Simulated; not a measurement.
C₃H₁₀AlN: several calculations on one system

## 1. Relaxation

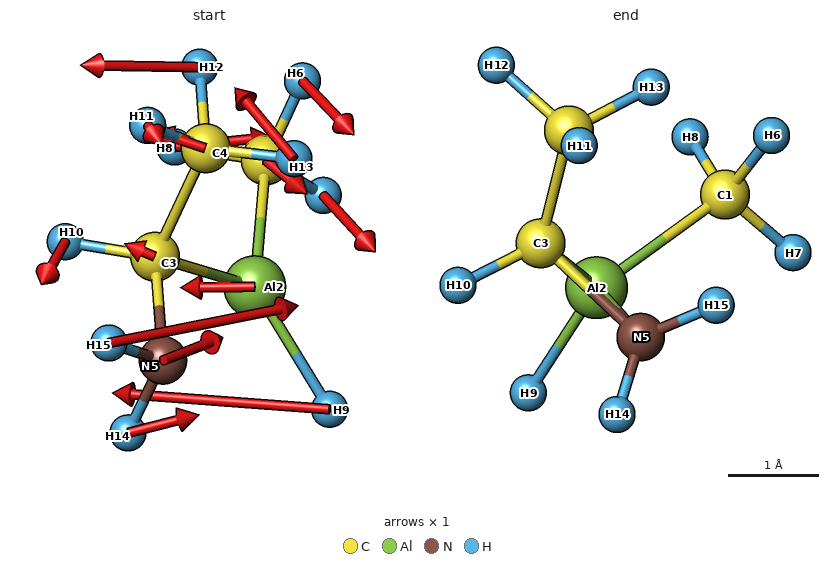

The structure of C3H10AlN before (left) and after (right) a relaxation, at one scale. The red arrows give the displacements, at their true length.

Style: ball-and-stick. Shown from a free direction.

The run was meant to prepare an end point of a later path (inversion) calculation, from a guessed geometry; whether the relaxed structure still is that end point isn't judged here.

Level of theory: RKS B3LYP-D4/def2-SVP. Settings: no spin polarisation; force threshold 0.015 eV/Å; at most 40 steps.

### Summarise the run.

After 28 accepted moves (30 points after the start) the energy has fallen by 1.128 eV. Largest force component: 5.5 eV/Å at the start, 0.013 eV/Å at the end. The line search rejected the trial steps at points 21, 26 of the run, counted from 0. The largest move after the best rigid fit is that of H9, 2.56 Å. Largest moves by element: H 2.56 Å, N 1.10 Å, Al 0.86 Å, C 0.70 Å. Some distances before and after: Al2–N5 2.874 → 2.034 Å, C4–H13 1.021 → 1.104 Å, C4–H12 1.166 → 1.102 Å, C1–H6 1.045 → 1.104 Å. Among the angles between lasting bonds that change: Al2–C3–N5 109.9° → 69.5°, Al2–C3–C4 110.0° → 127.5°, C3–N5–H14 105.3° → 114.7°. Among other motions, torsion angles change about C3–N5 by about 65°, C1–Al2 by about 50°.

## 2. Relaxation

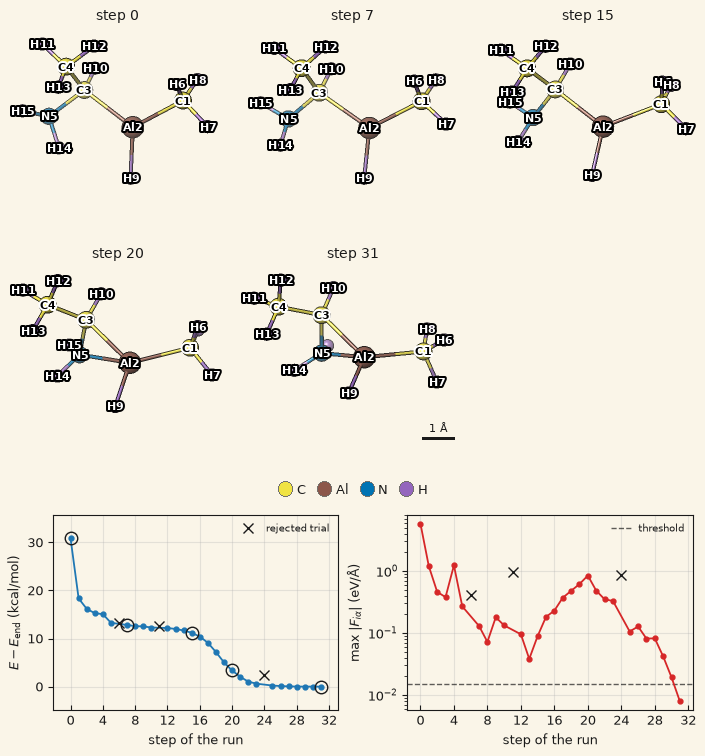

Frames of a relaxation of C$_{3}$H$_{10}$AlN, marked on the history of the run. Style: ball-and-stick. Shown at a tilt.

The run was meant to prepare an end point of a later path (inversion) calculation, from a guessed geometry; whether the relaxed structure still is that end point isn't judged here.

These are results of an electronic-structure code, RKS B3LYP-D4/def2-SVP, not measurements. Set-up: no spin polarisation; force threshold 0.015 eV/Å; at most 40 steps.

What happens along the run?

Answer. The atom that moves furthest after the best rigid fit is H15 (2.56 Å). Largest moves by element: H 2.56 Å, N 1.22 Å, C 0.82 Å, Al 0.78 Å. Near-neighbour distances that change, for instance: Al2–N5 2.874 → 2.035 Å, C4–H13 1.021 → 1.104 Å, C4–H12 1.166 → 1.102 Å, C1–H6 1.045 → 1.105 Å. Among the angles between lasting bonds that change: Al2–C3–N5 109.9° → 69.6°, Al2–C3–C4 110.0° → 128.3°, H11–C4–H13 116.4° → 107.7°. Among other motions, torsion angles change about C3–N5 by about 110°, C1–Al2 by about 45°. After 28 accepted moves (31 points after the start) the energy has fallen by 30.8 kcal/mol. Largest force component: 5.8 eV/Å at the start, 0.0078 eV/Å at the end. The line search rejected the trial steps at points 6, 11, 24 of the run, counted from 0. Cost: 64 s on 2 threads of Intel(R) Xeon(R) 6975P-C (Granite Rapids), with other jobs on the host, peak memory 0.33 GiB. From step 0 to 7: H15 moves most (0.86 Å), energy −18.0 kcal/mol. From step 7 to 15: H9 moves most (0.64 Å), energy −1.63 kcal/mol. From step 15 to 20: H15 moves most (0.93 Å), energy −7.85 kcal/mol. From step 20 to 31: H atoms move most (0.71 Å), energy −3.35 kcal/mol.

```csv
step,"E − E(0), kcal/mol","largest force component, eV/Å",note
0,0.00,5.8028,
1,-12.48,1.1941,
2,-14.63,0.4600,
3,-15.55,0.3780,
4,-15.74,1.2329,
5,-17.55,0.2681,
6,-17.55,0.4107,rejected
7,-18.00,0.1296,
8,-18.23,0.0718,
9,-18.30,0.1792,
10,-18.52,0.1323,
11,-18.19,0.9536,rejected
12,-18.63,0.0952,
13,-18.82,0.0381,
14,-19.14,0.0889,
16,-20.41,0.2292,
17,-21.70,0.3696,
18,-23.62,0.4774,
19,-25.78,0.6148,
20,-27.47,0.8430,
21,-28.77,0.4816,
22,-29.78,0.3495,
23,-30.20,0.3279,
24,-28.35,0.8461,rejected
25,-30.60,0.1055,
27,-30.77,0.0812,
28,-30.81,0.0818,
29,-30.82,0.0418,
30,-30.82,0.0192,
31,-30.82,0.0078,
```

## 3. Path

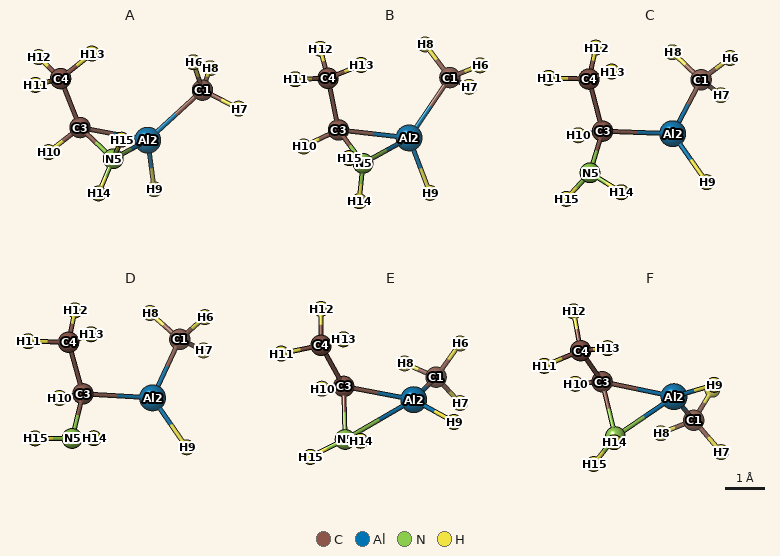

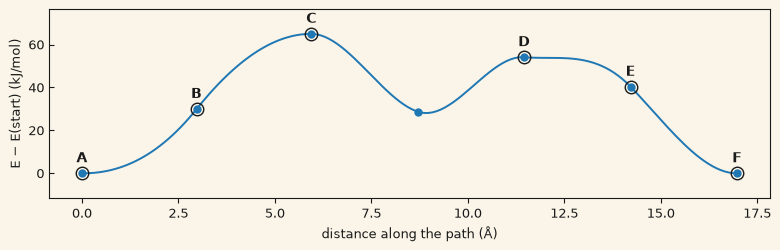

NEB run on C3H10AlN. Images are numbered from 0 (start) to 6 (end). Frames A to F are images 0, 1, 2, 4, 5, 6. The picture is a ball-and-stick view, seen at a tilt.

Level of theory: RKS B3LYP-D4/def2-SVP. Settings: 5 movable images; climbing image; force threshold 0.03 eV/Å; iteration limit 60; starting path by image-dependent pair potential.

What happens along the path, and what is the barrier?

The path has more than one stage, and so few images may leave a stage unresolved. No bond forms or breaks between the ends. Among the angles between lasting bonds that change up to the highest image: Al2–C3–N5 69.5° → 114.8°, Al2–C3–C4 127.5° → 113.1°. The barrier is about 65.0 kJ/mol in both directions, with image 2 at the top; the ends have the same energy. The profile has 2 maxima (images 2, 4) with a dip at image 3 (+28.7 kJ/mol), so the process runs in steps. The band converged in 49 iterations. The largest component of the band force went from 3.3 to 0.027 eV/Å. The climbing image converged on the top of the path. Its vibrational analysis gives one imaginary mode (205i cm⁻¹), as a transition state must have.
